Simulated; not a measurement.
# Layer-resolved density of states of Al(311)

The density of states of Al(311), projected onto the atoms of each layer (PBE-D3(BJ), 22 × 14 k-points in the plane). Symbols along the top name the layers, the dashed line is the Fermi level. The brightest or darkest 1 % of values share one colour.

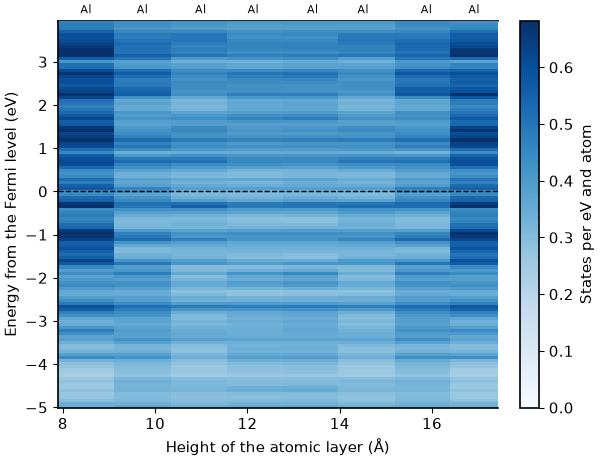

Within 1 eV of the Fermi level the lowest layer holds 0.53 states per eV and atom, the topmost 0.52 and the middle one 0.37.

Values given without a source come from calculations.

Run time: 91 s on 2 threads of Arm Neoverse V2, shared host (SCF and DOS, PBE-D3(BJ), Al, 8 atoms, k-mesh 22×14×1, cutoff 420 eV).
